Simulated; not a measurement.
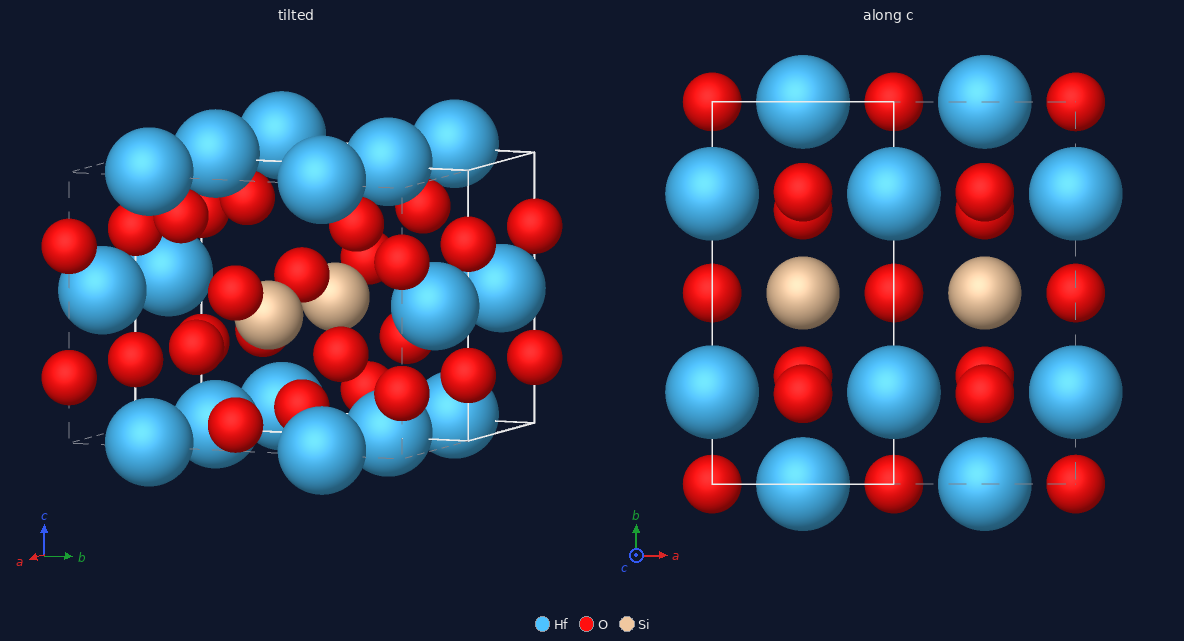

A spheres-only rendering, viewed slightly off an axis and along the c axis. A 2×1×1 array of cells is drawn; the conventional unit cell has the solid edges.

Hf₃SiO₈, space group Pmm2 (No. 25), a = 3.39 Å, b = 7.13 Å, c = 5.38 Å, α = 90.00°, β = 90.00°, γ = 90.00°.

Level of theory and settings: difference of finished runs, DFT, PBE0, plane waves, PAW, plane waves up to 420 eV.

**Predict the gap.**

An insulator at this level, with a gap of 5.34 eV.

The structure comes from a structure type filled with these elements by a generator (whether the compound takes this form wasn't checked). Earlier steps of the study may have refined or changed the cell and positions. It was run through an electronic-structure code as a DFT input.
